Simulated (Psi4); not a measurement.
**SbH3 (SMILES [H][Sb]([H])[H]): B2PLYP/def2-TZVPD (core potential, density fitting for correlation, sweep point 8)**

Aim: the vertical electron affinity of SbH3 at B2PLYP/def2-TZVPD (core potential, density fitting for correlation, sweep point 8), from 2 runs. 

Program for the calculation: Psi4 1.11.

2 further runs of the same task are left out: 2 set aside as unsound or not needed.

### 1 The structure to begin with

The species is SbH3 (4 atoms), meant as a singlet with charge 0. SMILES: `[H][Sb]([H])[H]`. Geometry: a GFN2-xTB relaxation, a rough one for these elements and not checked as a minimum.

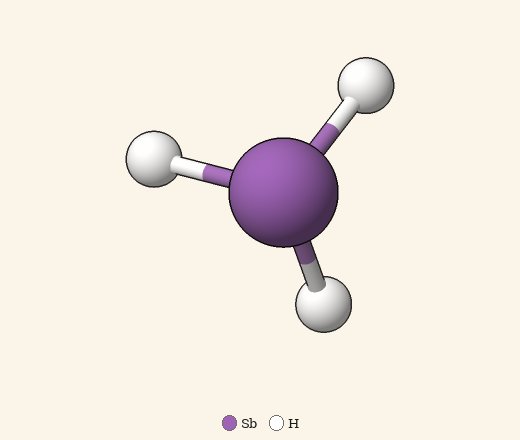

The structure, seen from a chosen angle (antimony purple, hydrogen white).

### 2 The energy at B2PLYP/def2-TZVPD (core potential, density fitting for correlation, sweep point 8)

Contents of input.inp:

```
memory 1600 mb

molecule mol {
  Sb    -0.005390     0.006960     0.745310
  H      1.362810    -0.030960    -0.238400
  H     -0.656650     1.191140    -0.261420
  H     -0.700770    -1.167140    -0.245490
  symmetry c1
}

set basis def2-TZVPD
set reference rks
set puream true
set scf_type pk
set dft_radial_points 99
set dft_spherical_points 590
set num_frozen_docc 4

e_tot, wfn = energy('b2plyp', return_wfn=True)
```

Started as:

```
$ psi4 -i input.inp -o input.out -n 1
```

input.out:

```text
[...]
    !!!  WARNING: ECP capability is in beta. Please check occupations closely.  !!!
[...]
  Running in c1 symmetry.
[...]
  Nuclear repulsion =   22.333711328745839
[...]
  Multiplicity = 1
[...]
  Nalpha       = 13
  Nbeta        = 13
[...]
    Number of basis functions: 83
[...]
   @RKS iter   1:  -241.46744526506257   -1.43672e+00   8.50952e-03 ADIIS/DIIS
[...]
   @RKS iter   7:  -241.69417282354465   -6.31944e-08   3.94608e-07 DIIS
[...]
    Orbital Energies [Eh]
    ---------------------
    Doubly Occupied:
       1A     -6.045261     2A     -4.207473     3A     -4.207463
       4A     -4.202289     5A     -1.430630     6A     -1.430628
       7A     -1.425508     8A     -1.425505     9A     -1.421894
      10A     -0.657552    11A     -0.391134    12A     -0.390591
      13A     -0.312576
[...]
  @RKS Final Energy:  -241.69417282354465
   => Energetics <=
    Nuclear Repulsion Energy =             22.3337113287458386
    One-Electron Energy =                -466.0174528651239143
    Two-Electron Energy =                 211.8365969129972939
    DFT Exchange-Correlation Energy =      -9.8470282001638552
    Empirical Dispersion Energy =           0.0000000000000000
    VV10 Nonlocal Energy =                  0.0000000000000000
    Total Energy =                       -241.6941728235446476
[...]
 Multipole Moments:
 ------------------------------------------------------------------------------------
     Multipole            Electronic (a.u.)      Nuclear  (a.u.)        Total (a.u.)
 ------------------------------------------------------------------------------------
 L = 1.  Multiply by 2.5417464519 to convert [e a0] to [Debye]
 Dipole X            :         -0.0332857            0.0321278           -0.0011579
 Dipole Y            :          0.0446800           -0.0414860            0.0031940
 Dipole Z            :          4.6135351           -4.4425198            0.1710153
 Magnitude           :                                                    0.1710490
[...]
```

It took 6.3 s on 1 thread of Intel Xeon Platinum 8488C (Sapphire Rapids), shared host; peak memory 0.81 GiB.

### 3 The doublet anion

Contents of job.inp:

```
memory 1600 MB

molecule geom {
  -1 2
  Sb    -0.005390     0.006960     0.745310
  H      1.362810    -0.030960    -0.238400
  H     -0.656650     1.191140    -0.261420
  H     -0.700770    -1.167140    -0.245490
  symmetry c1
}

set basis def2-TZVPD
set reference uks
set puream true
set scf_type pk
set dft_radial_points 99
set dft_spherical_points 590
set num_frozen_docc 4
set maxiter 150

result, w = energy("b2plyp", return_wfn=True)
```

Started as:

```
$ psi4 -i job.inp -o job.out -n 1
```

job.out:

```text
[...]
    !!!  WARNING: ECP capability is in beta. Please check occupations closely.  !!!
[...]
  Running in c1 symmetry.
[...]
  Nuclear repulsion =   22.333711328745839
[...]
  Multiplicity = 2
[...]
  Nalpha       = 14
  Nbeta        = 13
[...]
    Number of basis functions: 83
[...]
   @UKS iter   1:  -241.22847435978676   -1.19775e+00   1.00998e-02 ADIIS/DIIS
[...]
   @UKS iter  17:  -241.64189440291869   -4.37599e-08   5.62421e-07 DIIS
[...]
   @S^2 Observed:                7.510869964E-01
[...]
    Orbital Energies [Eh]
    ---------------------
    Alpha Occupied:
       1A     -5.872160     2A     -4.033947     3A     -4.033935
       4A     -4.028715     5A     -1.257507     6A     -1.257505
       7A     -1.252345     8A     -1.252344     9A     -1.248693
      10A     -0.490587    11A     -0.223229    12A     -0.222686
      13A     -0.146981    14A      0.079925
    Alpha Virtual:
      15A      0.174140    16A      0.174404    17A      0.223684
      18A      0.223708    19A      0.223775    20A      0.227400
      21A      0.227507    22A      0.238045    23A      0.308830
      24A      0.309088    25A      0.324586    26A      0.392551
[...]
  @UKS Final Energy:  -241.64189440291869
   => Energetics <=
    Nuclear Repulsion Energy =             22.3337113287458386
    One-Electron Energy =                -470.4328007952735788
    Two-Electron Energy =                 216.3554792868449681
    DFT Exchange-Correlation Energy =      -9.8982842232359154
    Empirical Dispersion Energy =           0.0000000000000000
    VV10 Nonlocal Energy =                  0.0000000000000000
    Total Energy =                       -241.6418944029186946
[...]
 Multipole Moments:
 ------------------------------------------------------------------------------------
     Multipole            Electronic (a.u.)      Nuclear  (a.u.)        Total (a.u.)
 ------------------------------------------------------------------------------------
 L = 1.  Multiply by 2.5417464519 to convert [e a0] to [Debye]
 Dipole X            :         -0.0373141            0.0321278           -0.0051863
 Dipole Y            :          0.0459555           -0.0414860            0.0044695
 Dipole Z            :          5.2542209           -4.4425198            0.8117011
 Magnitude           :                                                    0.8117300
[...]
```

Wall time 15 s (1 thread of Intel Xeon Platinum 8488C (Sapphire Rapids), shared host); peak memory 0.82 GiB.

### 4 What came out

At B2PLYP/def2-TZVPD (core potential, density fitting for correlation, sweep point 8), 4 core orbitals frozen:

| quantity | value |
| --- | --- |
| singlet SbH3: total energy | -241.81009 Eh |
| singlet SbH3: HOMO energy (SCF part's orbitals) | -8.51 eV |
| singlet SbH3: LUMO energy (SCF part's orbitals) | 0.68 eV |
| singlet SbH3: HOMO–LUMO gap (SCF part's orbitals) | 9.19 eV |
| doublet anion: total energy | -241.76472 Eh |
| doublet anion: HOMO energy (SCF part's orbitals) (highest over α and β) | 2.17 eV |
| doublet anion: LUMO energy (SCF part's orbitals) (lowest over α and β) | 4.40 eV |
| doublet anion: ⟨S²⟩ | 0.751 |
| vertical electron affinity (to the doublet anion) | -1.235 eV |

The anion lies 1.23 eV (28 kcal/mol) above the neutral: the electron isn't bound at this level, and such a value depends on the basis. The HOMO (doublet anion) lies at positive energy, 2.17 eV; only total energies tell whether the electron is bound.
